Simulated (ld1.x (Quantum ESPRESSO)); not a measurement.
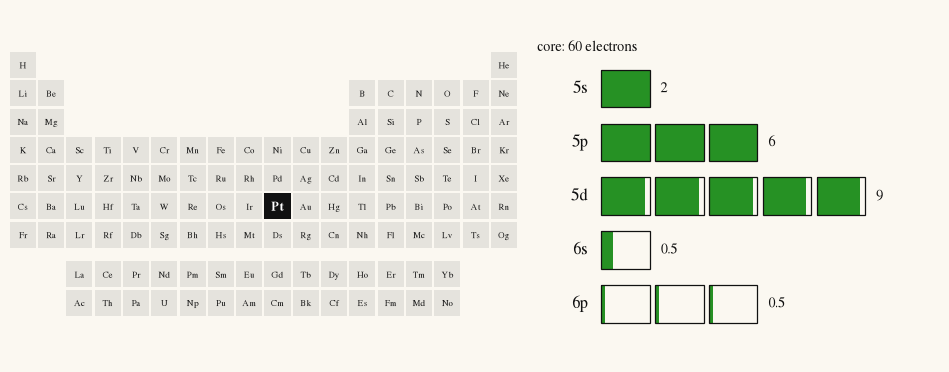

Figure 1. Left, the place of platinum in the periodic table; right, the valence shells of the reference configuration: a box for each of the 2l + 1 orbitals, shaded by the share of the shell that is filled, with the electron count at the right. The shells are those of the unaltered input.

## Run report: Pt, pseudopotential generation

Platinum (Pt, Z = 78), core [Kr] 4d10 4f14, reference valence 5s2 5p6 5d9 6s0.5 6p0.5, valence charge 18. (This line and the method describe the unaltered input from which the odd one was made.) Level asked for: TM potential, PBE, fully relativistic, made with ld1.x (Quantum ESPRESSO) 7.5.

**The input**
```
 &input
   title='Pt', zed=78., rel=2, dft='PBE', iswitch=3,
   config='[Xe] 4f14 5d9 6s0.5 6p0.5', rel_dist='average',
   nld=5, rlderiv=1.75, eminld=-10.0, emaxld=5.0, deld=0.04
 /
 &inputp
   pseudotype=2, tm=.true., lloc=1,
   nlcc=.false.,
   file_pseudopw='Pt.UPF', file_wfcaegen='ae.wfc', file_wfcncgen='nc.wfc', file_beta='beta', file_chi='chi'
 /
3
7S  1  0   2.00   0.00  1.30  1.30  0.0
5D  3  2   9.00   0.00  1.60  1.60  0.0
5P  2  1   6.00   0.00  1.20  1.20  0.0
 &test
   configts(1)='5s2 5p6 5d9 6s0.5 6p0.5'
 /
```

Hardware: 1 CPU thread, shared host.

Command:
```bash
ld1.x < Pt.in > Pt.out
```

**Output**
```
     Program LD1 v.7.5

 %%%%%%%%%%%%%%%%%%%%%%%%%%%%%%%%%%%%%%%%%%%%%%%%%%%%%%%%%%%%%%%%%%%%%%%%%%%%%%
     Error in routine ld1_setup (1):
     no all electron for this ps
 %%%%%%%%%%%%%%%%%%%%%%%%%%%%%%%%%%%%%%%%%%%%%%%%%%%%%%%%%%%%%%%%%%%%%%%%%%%%%%

     stopping ...
```

**Outcome**

| quantity | value |
| --- | --- |
| outcome | refused by the program |

**What went wrong**

One thing in this input was made wrong on purpose: label 5S replaced by a shell that config does not hold. The generator stopped with the message “ld1_setup: no all electron for this ps”.

Time and hardware: the calculation behind this lasted 0.01 s of wall time on one thread (processor not recorded).
